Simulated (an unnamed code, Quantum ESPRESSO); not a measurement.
# Band edges of 1T-NiO2, 1 layer under strain, part 2 of 2

Aim: band edges, gap and stiffness of 1T-NiO2, 1 layer under biaxial strain.

Quantum ESPRESSO 7.5; plane-wave DFT, PBE, GBRV ultrasoft pseudopotentials; geometry by the unnamed code with PAW datasets.

So far: Set-up; Relaxation with the unnamed code.

## 3. Running the series

Under ESM bc1 levels count from the vacuum, or from the mean of the two vacuum levels where the sheet has a dipole, so band edges at unlike strains can be compared.

Level of this step: plane-wave DFT, PBE, GBRV ultrasoft pseudopotentials (Quantum ESPRESSO 7.5).

File run.py:

```python
import json
import numpy as np
from ase import Atoms
from ase.calculators.espresso import Espresso, EspressoProfile

profile = EspressoProfile(command='mpirun -n 2 pw.x -nk 2', pseudo_dir='../pseudo')
pseudopotentials = {'Ni': 'ni_pbe_v1.4.uspp.F.UPF', 'O': 'o_pbe_v1.2.uspp.F.UPF'}
system = {'ecutwfc': 40, 'ecutrho': 200, 'occupations': 'smearing', 'smearing': 'fd', 'degauss': 0.002}


def calculator(name, kpts, **extra):
    data = dict(control=dict(tprnfor=True, verbosity='high', disk_io='none'),
                system=system | extra,
                electrons=dict(conv_thr=1e-09, mixing_beta=0.4, mixing_mode='plain',
                               electron_maxstep=100))
    return Espresso(profile=profile, directory=name, pseudopotentials=pseudopotentials, kpts=kpts, input_data=data)


def centre(atoms):
    z = atoms.positions[:, 2]
    atoms.positions[:, 2] -= (z.max() + z.min()) / 2  # ESM wants the slab about z = 0
    return atoms

sheet = Atoms(
    ['O', 'Ni', 'O'],
    scaled_positions=[
        [0.6666666667, 0.3333333333, 0.4445436349],
        [0.0000000000, 0.0000000000, 0.5000000845],
        [0.3333333333, 0.6666666667, 0.5554562806]],
    cell=[
        [2.820429355840, 0.000000000000, 0.000000000000],
        [-1.410214677920, 2.442563471737, 0.000000000000],
        [0.000000000000, 0.000000000000, 16.989819200100]],
    pbc=True)

rows = []
for strain in [-0.03, -0.015, 0.0, 0.015, 0.03]:
    atoms = sheet.copy()
    atoms.set_cell(sheet.cell.array * [[1 + strain], [1 + strain], [1]], scale_atoms=True)
    atoms = centre(atoms)
    atoms.calc = calculator(f's{strain:+.3f}', (18, 18, 1), assume_isolated='esm', esm_bc='bc1', nbnd=19)
    energy = atoms.get_potential_energy()
    levels = np.array([atoms.calc.get_eigenvalues(kpt=i) for i in range(len(atoms.calc.get_ibz_k_points()))])
    top, bottom = levels[:, 14].max(), levels[:, 15].min()
    direct = (levels[:, 15] - levels[:, 14]).min()
    rows.append([strain, energy, top, bottom, direct])
    print(f'strain {strain:+.3f}: E = {energy:.5f} eV, valence top {top:.3f}, conduction bottom {bottom:.3f}, '
          f'gap {bottom - top:.3f}, least direct gap {direct:.3f} eV')

x, energy, top, bottom, direct = np.array(rows).T
area = np.linalg.norm(np.cross(*sheet.cell[:2]))
stiffness = np.polyfit(x, energy, 2)[0] / area * 16.0218  # C11 + C12, heights clamped
print(f'valence and conduction edges move by {np.polyfit(x, top, 1)[0]:.2f} and {np.polyfit(x, bottom, 1)[0]:.2f} eV per unit biaxial strain')
print(f'C11 + C12 with clamped heights: {stiffness:.1f} N/m')
json.dump(dict(rows=rows, stiffness=stiffness), open('result.json', 'w'))
```

Started as:

```console
> OMP_NUM_THREADS=1 python run.py
```

The program printed:

```text
strain -0.030: E = -5547.46483 eV, valence top -8.117, conduction bottom -6.625, gap 1.492, least direct gap 1.674 eV
strain -0.015: E = -5547.54883 eV, valence top -8.123, conduction bottom -6.724, gap 1.399, least direct gap 1.596 eV
strain +0.000: E = -5547.57904 eV, valence top -8.128, conduction bottom -6.817, gap 1.311, least direct gap 1.523 eV
strain +0.015: E = -5547.56126 eV, valence top -8.134, conduction bottom -6.903, gap 1.231, least direct gap 1.454 eV
strain +0.030: E = -5547.50180 eV, valence top -8.139, conduction bottom -6.982, gap 1.157, least direct gap 1.388 eV
valence and conduction edges move by -0.37 and -5.96 eV per unit biaxial strain
C11 + C12 with clamped heights: 247.3 N/m
```

The input that ASE wrote for the first run, and its log:

```
&CONTROL
   verbosity        = 'high'
   tprnfor          = .true.
   disk_io          = 'none'
   pseudo_dir       = '../pseudo'
/
&SYSTEM
   nbnd             = 19
   ecutwfc          = 40
   ecutrho          = 200
   occupations      = 'smearing'
   degauss          = 0.002
   smearing         = 'fd'
   assume_isolated  = 'esm'
   esm_bc           = 'bc1'
   ntyp             = 2
   nat              = 3
   ibrav            = 0
/
&ELECTRONS
   electron_maxstep = 100
   conv_thr         = 1e-09
   mixing_mode      = 'plain'
   mixing_beta      = 0.4
/
&IONS
/
&CELL
/
&FCP
/
&RISM
/
ATOMIC_SPECIES
O 15.999 o_pbe_v1.2.uspp.F.UPF
Ni 58.6934 ni_pbe_v1.4.uspp.F.UPF

K_POINTS automatic
18 18 1  0 0 0

CELL_PARAMETERS angstrom
2.73581647516480 0.00000000000000 0.00000000000000
-1.36790823758240 2.36928656758489 0.00000000000000
0.00000000000000 0.00000000000000 16.98981920010000

ATOMIC_POSITIONS angstrom
O 1.3679082377 0.7897621891 -0.9421928987  
Ni 0.0000000000 0.0000000000 0.0000021535  
O -0.0000000001 1.5795243785 0.9421928987
```

```text
Program PWSCF v.7.5 starts
[citation notice left out]

     Parallel version (MPI & OpenMP), running on       2 processor cores
     Number of MPI processes:                 2
     Threads/MPI process:                     1

     MPI processes distributed on     1 nodes
[... 1 line left out ...]

Warning: card &CELL ignored
Warning: card &FCP ignored
Warning: card &RISM ignored

     Current dimensions of program PWSCF are:
     Max number of different atomic species (ntypx) = 10
     Max number of k-points (npk) =  40000
     Max angular momentum in pseudopotentials (lmaxx) =  4
     Message from routine setup:
     using ibrav=0 with symmetry is DISCOURAGED, use correct ibrav instead

     K-points division:     npool     =       2
     Subspace diagonalization in iterative solution of the eigenvalue problem:
     a serial algorithm will be used

     G-vector sticks info
     --------------------
     sticks:   dense  smooth     PW     G-vecs:    dense   smooth      PW
     Sum         367     301     91                35527    25449    4519

     Using Slab Decomposition

     bravais-lattice index     =            0
     lattice parameter (alat)  =       5.1699  a.u.
     unit-cell volume          =     743.1730 (a.u.)^3
     number of atoms/cell      =            3
     number of atomic types    =            2
     number of electrons       =        30.00
     number of Kohn-Sham states=           19
     kinetic-energy cutoff     =      40.0000  Ry
     charge density cutoff     =     200.0000  Ry
     scf convergence threshold =      1.0E-09
     mixing beta               =       0.4000
     number of iterations used =            8  plain     mixing
     Exchange-correlation=  SLA  PW   PBX  PBC
                           (   1   4   3   4   0   0   0)

     Effective Screening Medium Method
     =================================
     Boundary Conditions: Vacuum-Slab-Vacuum
     total charge in unit cell        =   0.0000
     grid points for fit at edges     =        4

[... 10 lines left out ...]
     PseudoPot. # 1 for O  read from file:
     ../pseudo/o_pbe_v1.2.uspp.F.UPF
     Pseudo is Ultrasoft + core correction, Zval =  6.0
     Generated by new atomic code, or converted to UPF format
     Using radial grid of  737 points,  5 beta functions with:
                l(1) =   0
                l(2) =   0
                l(3) =   1
                l(4) =   1
                l(5) =   2
     Q(r) pseudized with  8 coefficients,  rinner =    0.900   0.900   0.900
                                                       0.900   0.900

     PseudoPot. # 2 for Ni read from file:
     ../pseudo/ni_pbe_v1.4.uspp.F.UPF
     Pseudo is Ultrasoft + core correction, Zval = 18.0
     Generated by new atomic code, or converted to UPF format
     Using radial grid of  865 points,  6 beta functions with:
                l(1) =   0
                l(2) =   0
[... 271 lines left out ...]

     Check: negative core charge=   -0.000006

     Initial potential from superposition of free atoms

     starting charge      28.0000, renormalised to      30.0000

     negative rho (up, down):  1.026E-03 0.000E+00
     Starting wfcs are   21 randomized atomic wfcs

     Self-consistent Calculation

     iteration #  1     ecut=    40.00 Ry     beta= 0.40
     Davidson diagonalization with overlap

[... 1 line left out ...]
------------------
     c_bands:  1 eigenvalues not converged
     c_bands:  1 eigenvalues not converged
     c_bands:  3 eigenvalues not converged
     ethr =  1.00E-02,  avg # of iterations = 15.7

     negative rho (up, down):  6.943E-06 0.000E+00

     total energy              =    -389.67310656 Ry
     estimated scf accuracy    <      37.65897425 Ry

     iteration #  2     ecut=    40.00 Ry     beta= 0.40
[... 1 line left out ...]

[... 1 line left out ...]
------------------
[... 1 line left out ...]

     negative rho (up, down):  2.287E-05 0.000E+00

[... 1 line left out ...]

     total energy              =    -407.02588114 Ry
     estimated scf accuracy    <      33.64127183 Ry

[... 448 lines left out ...]
     iteration # 28     ecut=    40.00 Ry     beta= 0.40
[... 1 line left out ...]

[... 1 line left out ...]
------------------
[... 1 line left out ...]

     negative rho (up, down):  1.859E-03 0.000E+00

[... 1 line left out ...]

     total energy              =    -407.73118025 Ry
     estimated scf accuracy    <          3.5E-09 Ry

     iteration # 29     ecut=    40.00 Ry     beta= 0.40
[... 1 line left out ...]

[... 1 line left out ...]
------------------
[... 1 line left out ...]

     negative rho (up, down):  1.860E-03 0.000E+00

[... 1 line left out ...]

     End of self-consistent calculation

          k = 0.0000 0.0000 0.0000 (  3161 PWs)   bands (ev):

  -112.3344 -72.7546 -72.7546 -72.5204 -27.8851 -25.3849 -13.7359 -13.6905
   -13.6905 -10.2100 -10.2100  -9.4762  -9.0109  -9.0109  -8.2120  -5.4579
    -5.4579  -0.9936  -0.5717

     occupation numbers
     1.0000   1.0000   1.0000   1.0000   1.0000   1.0000   1.0000   1.0000
     1.0000   1.0000   1.0000   1.0000   1.0000   1.0000   1.0000   0.0000
     0.0000   0.0000   0.0000

[... 288 lines left out ...]

     the Fermi energy is    -7.2009 ev

!    total energy              =    -407.73118025 Ry
     estimated scf accuracy    <          4.2E-10 Ry
     smearing contrib. (-TS)   =      -0.00000000 Ry
     internal energy E=F+TS    =    -407.73118025 Ry

     The total energy is F=E-TS. E is the sum of th
```

Read from the output:

| Quantity | Value |
| --- | --- |
| biaxial stiffness | 247.3 N/m |

Table of band edge from the vacuum level by biaxial strain:

```
biaxial strain (%)  valence top (eV)  conduction bottom (eV)
             -3.00             -8.12                   -6.62
             -1.50             -8.12                   -6.72
              0.00             -8.13                   -6.82
              1.50             -8.13                   -6.90
              3.00             -8.14                   -6.98
```

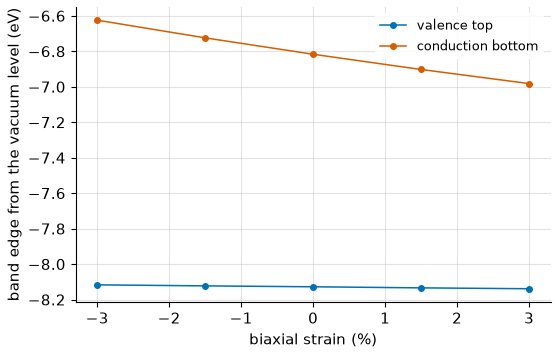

Band edge from the vacuum level against biaxial strain.

The gap by biaxial strain:

```
biaxial strain (%)  on the mesh (eV)  least direct (eV)
             -3.00              1.49               1.67
             -1.50              1.40               1.60
              0.00              1.31               1.52
              1.50              1.23               1.45
              3.00              1.16               1.39
```

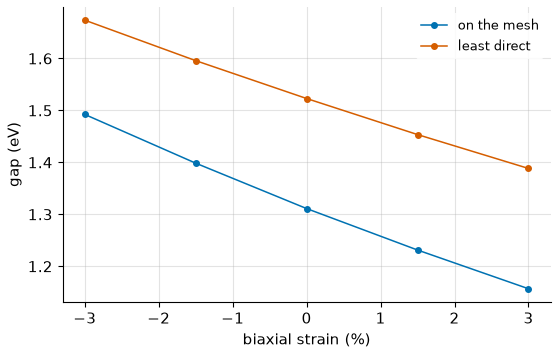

Gap against biaxial strain.

Table of energy over the lowest by biaxial strain:

```
biaxial strain (%)  energy over the lowest (meV)
             -3.00                           114
             -1.50                          30.2
              0.00                             0
              1.50                          17.8
              3.00                          77.2
```

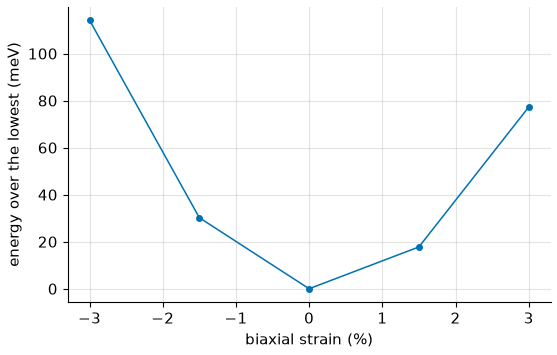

Energy over the lowest, plotted against biaxial strain.

## 4. Running the series: vdW-DF-cx, GBRV ultrasoft

Level of this step: plane-wave DFT, vdW-DF-cx, GBRV ultrasoft pseudopotentials made under PBE (Quantum ESPRESSO 7.5). input_dft overrides the functional of the files.

run.py is the input of step 3 with these lines changed:

```diff
@@ -7,3 +7,3 @@
 pseudopotentials = {'Ni': 'ni_pbe_v1.4.uspp.F.UPF', 'O': 'o_pbe_v1.2.uspp.F.UPF'}
-system = {'ecutwfc': 40, 'ecutrho': 200, 'occupations': 'smearing', 'smearing': 'fd', 'degauss': 0.002}
+system = {'ecutwfc': 40, 'ecutrho': 200, 'input_dft': 'vdw-df-cx', 'occupations': 'smearing', 'smearing': 'fd', 'degauss': 0.002}
```

Started as:

```console
> OMP_NUM_THREADS=1 python run.py
```

The program printed:

```text
strain -0.030: E = -5543.64811 eV, valence top -8.227, conduction bottom -6.739, gap 1.488, least direct gap 1.670 eV
strain -0.015: E = -5543.69132 eV, valence top -8.231, conduction bottom -6.836, gap 1.395, least direct gap 1.593 eV
strain +0.000: E = -5543.68196 eV, valence top -8.235, conduction bottom -6.927, gap 1.308, least direct gap 1.520 eV
strain +0.015: E = -5543.62586 eV, valence top -8.239, conduction bottom -7.011, gap 1.228, least direct gap 1.451 eV
strain +0.030: E = -5543.52955 eV, valence top -8.243, conduction bottom -7.088, gap 1.154, least direct gap 1.386 eV
valence and conduction edges move by -0.27 and -5.83 eV per unit biaxial strain
C11 + C12 with clamped heights: 240.5 N/m
```

Read from the output:

| Property | Result |
| --- | --- |
| biaxial stiffness | 240.5 N/m |

Band edge from the vacuum level against biaxial strain:

```
biaxial strain (%)  valence top (eV)  conduction bottom (eV)
             -3.00             -8.23                   -6.74
             -1.50             -8.23                   -6.84
              0.00             -8.23                   -6.93
              1.50             -8.24                   -7.01
              3.00             -8.24                   -7.09
```

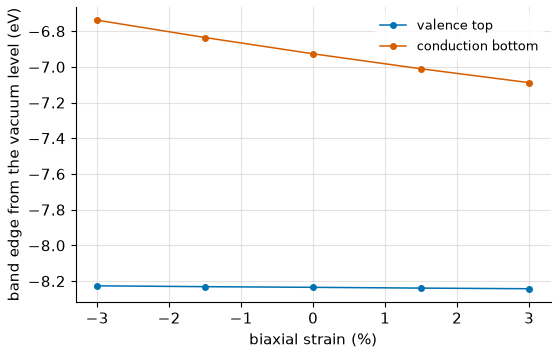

Band edge from the vacuum level against biaxial strain.

The gap by biaxial strain:

```
biaxial strain (%)  on the mesh (eV)  least direct (eV)
             -3.00              1.49               1.67
             -1.50              1.40               1.59
              0.00              1.31               1.52
              1.50              1.23               1.45
              3.00              1.15               1.39
```

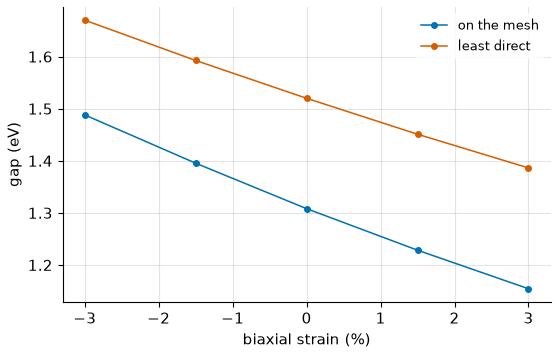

Gap against biaxial strain.

The energy over the lowest by biaxial strain:

```
biaxial strain (%)  energy over the lowest (meV)
             -3.00                          43.2
             -1.50                             0
              0.00                          9.36
              1.50                          65.5
              3.00                           162
```

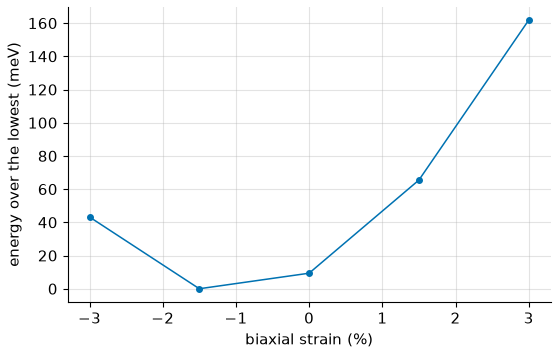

Energy over the lowest, plotted against biaxial strain.

## 5. The arithmetic

Under equal strain ε in the plane, E = A (C11 + C12) ε². From the points at ±1.5 %: d²E/dε² = (30.22 + 17.78 − 2 × 0.00) meV / 0.015² = 213 eV, and 213/(2 × 6.889 Å²) × 16.02 = 248 N/m.

## 6. Results

| Quantity | Value |
| --- | --- |
| C11 + C12, heights clamped, PBE, GBRV ultrasoft | 247 N/m |
| gap on the mesh at zero strain, PBE, GBRV ultrasoft | 1.31 eV |
| valence top below the vacuum at zero strain, PBE, GBRV ultrasoft | 8.13 eV |
| shift of the valence top per unit biaxial strain, PBE, GBRV ultrasoft | -0.4 eV |
| shift of the conduction bottom per unit biaxial strain, PBE, GBRV ultrasoft | -6.0 eV |
| C11 + C12, heights clamped, vdW-DF-cx, GBRV ultrasoft (made under PBE) | 241 N/m |
| gap on the mesh at zero strain, vdW-DF-cx, GBRV ultrasoft (made under PBE) | 1.31 eV |
| valence top below the vacuum at zero strain, vdW-DF-cx, GBRV ultrasoft (made under PBE) | 8.23 eV |
| shift of the valence top per unit biaxial strain, vdW-DF-cx, GBRV ultrasoft (made under PBE) | -0.3 eV |
| shift of the conduction bottom per unit biaxial strain, vdW-DF-cx, GBRV ultrasoft (made under PBE) | -5.8 eV |

In words: The sheet's biaxial stiffness comes to 247 N/m and its gap at zero strain to 1.31 eV (PBE, GBRV ultrasoft). From −3 % to +3 % the gap on the mesh goes from 1.49 to 1.16 eV; it is indirect at every strain. Heights are clamped under strain, which makes a sheet with several atomic planes too stiff. Zero strain is the PBE cell; under vdW-DF-cx the energy is lowest near -1.0 %, so its stiffness is taken away from its own minimum. Semilocal gaps are too small.

[Logs are printed without paths, hosts, clocks, repeated set-up lines and the standing remarks that a program may print on its own settings, such as how far it seeks lower states.]

[Hosts, paths, dates, database ids (printed as entryN), source tags and the programs' standing remarks are cut or masked in the printed files.]

[Maps of the electrostatic potential energy from the unnamed code leave out the sawtooth potential of an applied field or a dipole correction, so their vacuum need not be flat; planar profiles and work functions include it.]
